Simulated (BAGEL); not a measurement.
# SiPNH6O (SMILES N[SiH](O)P): HF/6-31G(d) (density fitting with qzvpp-jkfit, spherical functions)

What is the vertical ionisation energy of SiPNH6O at HF/6-31G* (density fitting with qzvpp-jkfit, spherical functions)? 

The calculation is run with BAGEL 1.2.2.

## (1) The molecule

SiPNH6O: 10 atoms, total charge 0, spin state singlet. SMILES: `N[SiH](O)P`. Geometry: relaxed at GFN2-xTB. This is one conformer, not always the lowest.

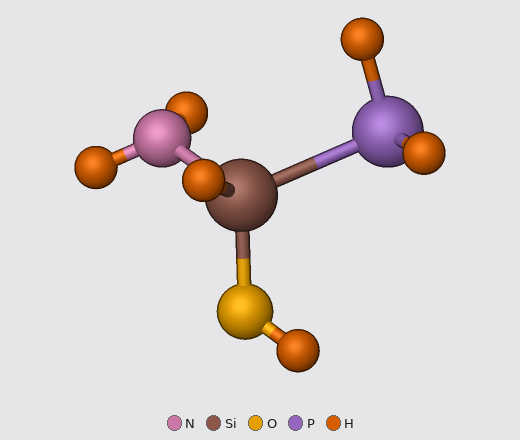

The structure, seen from a chosen angle (nitrogen pink, silicon brown, oxygen amber, phosphorus purple, hydrogen orange).

## (2) A single-point energy at HF/6-31G(d) (density fitting with qzvpp-jkfit, spherical functions)

The input, input.json:

```json
{ "bagel": [

{
  "title": "molecule",
  "basis": "6-31gs.json",
  "df_basis": "qzvpp-jkfit",
  "angstrom": "true",
  "geometry": [
    { "atom": "N", "xyz": [    0.425650,    1.604060,    0.195160 ] },
    { "atom": "Si", "xyz": [    0.061890,   -0.056100,    0.440620 ] },
    { "atom": "O", "xyz": [   -1.332270,   -0.238570,    1.273300 ] },
    { "atom": "P", "xyz": [   -0.176540,   -0.973760,   -1.594960 ] },
    { "atom": "H", "xyz": [    0.078480,    2.067180,   -0.629650 ] },
    { "atom": "H", "xyz": [    0.362730,    2.221720,    0.987520 ] },
    { "atom": "H", "xyz": [    1.155130,   -0.600520,    1.247140 ] },
    { "atom": "H", "xyz": [   -1.832980,   -1.049130,    1.254000 ] },
    { "atom": "H", "xyz": [    0.138510,   -2.256130,   -1.181950 ] },
    { "atom": "H", "xyz": [    1.119390,   -0.718740,   -1.991180 ] }
  ]
},
{ "title": "hf" },
{ "title": "print", "file": "orbitals.molden", "orbitals": "true" }

]}
```

The basis set 6-31G* is read from a file made from the Basis Set Exchange's data (not shown).

Run with:

```sh
$ BAGEL_NUM_THREADS=1 BAGEL input.json > input.out
```

The program printed:

```text
* using 1 threads per process

  ===============================================================
  ===============================================================

  *** Geometry ***

  { "atom" : "N", "xyz" : [      0.804362,      3.031234,      0.368799 ] },
  { "atom" : "Si", "xyz" : [      0.116955,     -0.106014,      0.832651 ] },
  { "atom" : "O", "xyz" : [     -2.517625,     -0.450832,      2.406188 ] },
  { "atom" : "P", "xyz" : [     -0.333612,     -1.840140,     -3.014038 ] },
  { "atom" : "H", "xyz" : [      0.148306,      3.906404,     -1.189866 ] },
  { "atom" : "H", "xyz" : [      0.685460,      4.198442,      1.866142 ] },
  { "atom" : "H", "xyz" : [      2.182879,     -1.134818,      2.356753 ] },
  { "atom" : "H", "xyz" : [     -3.463830,     -1.982568,      2.369717 ] },
  { "atom" : "H", "xyz" : [      0.261746,     -4.263468,     -2.233562 ] },
  { "atom" : "H", "xyz" : [      2.115341,     -1.358222,     -3.762785 ] },

  Number of auxiliary basis functions:      518

  Since a DF basis is specified, we compute 2- and 3-index integrals:
    o Being stored without compression. Storage requirement is 0.024 GB

  Number of basis functions:       76
  Number of electrons      :       50

    * METHOD: MOLECULE                             0.24

  *** RHF ***

  === Nuclear Repulsion ===
   230.2189672742

      * DIIS with orbital gradients will be used.

  === RHF iteration (6-31gs.json) ===
      0       -762.23170442          0.02406253           0.07
      1       -762.41285553          0.01409466           0.06
      2       -762.49763682          0.00162299           0.06
      3       -762.49937843          0.00046548           0.06
      4       -762.49950252          0.00012065           0.06
      5       -762.49951588          0.00002709           0.06
      6       -762.49951693          0.00000717           0.06
      7       -762.49951701          0.00000194           0.06
      8       -762.49951702          0.00000058           0.06
      9       -762.49951702          0.00000026           0.06
     10       -762.49951702          0.00000008           0.07
     11       -762.49951702          0.00000003           0.07
     12       -762.49951702          0.00000001           0.06
    * SCF iteration converged.

    * Permanent dipole moment:
           (    0.117769,     0.157209,    -0.151383) a.u.

    * METHOD: HF                                   1.01

    * METHOD: PRINT                                0.01

  ===============================================================
```

Wall time 1.4 s (1 thread of Arm Neoverse V2, shared host); peak memory 0.12 GiB.

## (3) The doublet cation

The input, job.json:

```json
{ "bagel" : [

{
  "title" : "molecule",
  "basis" : "6-31gs.json",
  "df_basis" : "qzvpp-jkfit",
  "angstrom" : true,
  "geometry" : [
    { "atom" : "N", "xyz" : [    0.425650,    1.604060,    0.195160 ] },
    { "atom" : "Si", "xyz" : [    0.061890,   -0.056100,    0.440620 ] },
    { "atom" : "O", "xyz" : [   -1.332270,   -0.238570,    1.273300 ] },
    { "atom" : "P", "xyz" : [   -0.176540,   -0.973760,   -1.594960 ] },
    { "atom" : "H", "xyz" : [    0.078480,    2.067180,   -0.629650 ] },
    { "atom" : "H", "xyz" : [    0.362730,    2.221720,    0.987520 ] },
    { "atom" : "H", "xyz" : [    1.155130,   -0.600520,    1.247140 ] },
    { "atom" : "H", "xyz" : [   -1.832980,   -1.049130,    1.254000 ] },
    { "atom" : "H", "xyz" : [    0.138510,   -2.256130,   -1.181950 ] },
    { "atom" : "H", "xyz" : [    1.119390,   -0.718740,   -1.991180 ] }
  ]
},
{
  "title" : "uhf",
  "charge" : 1,
  "nopen" : 1
},
{
  "title" : "print",
  "file" : "orbitals.molden",
  "orbitals" : true
}

]}
```

The basis set 6-31G* is read from a file made from the Basis Set Exchange's data (not shown).

Run with:

```sh
$ BAGEL_NUM_THREADS=1 BAGEL job.json > job.out
```

The program printed:

```text
* using 1 threads per process

  ===============================================================
  ===============================================================

  *** Geometry ***

  { "atom" : "N", "xyz" : [      0.804362,      3.031234,      0.368799 ] },
  { "atom" : "Si", "xyz" : [      0.116955,     -0.106014,      0.832651 ] },
  { "atom" : "O", "xyz" : [     -2.517625,     -0.450832,      2.406188 ] },
  { "atom" : "P", "xyz" : [     -0.333612,     -1.840140,     -3.014038 ] },
  { "atom" : "H", "xyz" : [      0.148306,      3.906404,     -1.189866 ] },
  { "atom" : "H", "xyz" : [      0.685460,      4.198442,      1.866142 ] },
  { "atom" : "H", "xyz" : [      2.182879,     -1.134818,      2.356753 ] },
  { "atom" : "H", "xyz" : [     -3.463830,     -1.982568,      2.369717 ] },
  { "atom" : "H", "xyz" : [      0.261746,     -4.263468,     -2.233562 ] },
  { "atom" : "H", "xyz" : [      2.115341,     -1.358222,     -3.762785 ] },

  Number of auxiliary basis functions:      518

  Since a DF basis is specified, we compute 2- and 3-index integrals:
    o Being stored without compression. Storage requirement is 0.024 GB

  Number of basis functions:       76
  Number of electrons      :       50

    * METHOD: MOLECULE                             0.24

  *** Open-shell HF ***

  === Nuclear Repulsion ===
   230.2189672742

      * DIIS with orbital gradients will be used.

  === UHF iteration (6-31gs.json) ===
      0       -761.87002522          0.04955244           0.13
      1       -762.06913161          0.03105671           0.13
      2       -762.13559934          0.01990974           0.13
      3       -762.17752795          0.00138990           0.13
      4       -762.17863848          0.00075317           0.13
      5       -762.17895349          0.00036965           0.13
      6       -762.17916514          0.00022190           0.13
      7       -762.17928178          0.00013368           0.13
      8       -762.17933218          0.00008018           0.13
      9       -762.17935573          0.00003311           0.13
     10       -762.17935831          0.00001391           0.12
     11       -762.17935876          0.00000781           0.13
     12       -762.17935896          0.00000330           0.13
     13       -762.17935904          0.00000161           0.13
     14       -762.17935906          0.00000072           0.13
     15       -762.17935907          0.00000034           0.13
     16       -762.17935907          0.00000018           0.13
     17       -762.17935907          0.00000011           0.12
     18       -762.17935907          0.00000007           0.12
     19       -762.17935907          0.00000005           0.13
     20       -762.17935907          0.00000003           0.12
     21       -762.17935907          0.00000001           0.13
     22       -762.17935907          0.00000001           0.13
    * SCF iteration converged.

    * S^2 (UHF) is 0.7614

    * Permanent dipole moment:
           (    0.080645,     1.293882,     1.747338) a.u.

    * METHOD: UHF                                  3.10

    * METHOD: PRINT                                0.01

  ===============================================================
```

It took 3.6 s on 1 thread of Arm Neoverse V2, shared host; peak memory 0.12 GiB.

## (4) What came out

Level: HF/6-31G* (density fitting with qzvpp-jkfit, spherical functions).

```
                                          quantity          value
                     singlet SiPNH6O: total energy  -762.49952 Eh
                    singlet SiPNH6O: dipole moment         0.63 D
                      singlet SiPNH6O: HOMO energy       -9.87 eV
                      singlet SiPNH6O: LUMO energy        4.11 eV
                    singlet SiPNH6O: HOMO–LUMO gap       13.98 eV
                      doublet cation: total energy  -762.17936 Eh
                              doublet cation: ⟨S²⟩          0.761
vertical ionisation energy (to the doublet cation)       8.712 eV
```

In words: The vertical ionisation energy comes to 8.71 eV (841 kJ/mol). The negative HOMO energy of the first species, 9.87 eV, lies 1.16 eV above that difference.
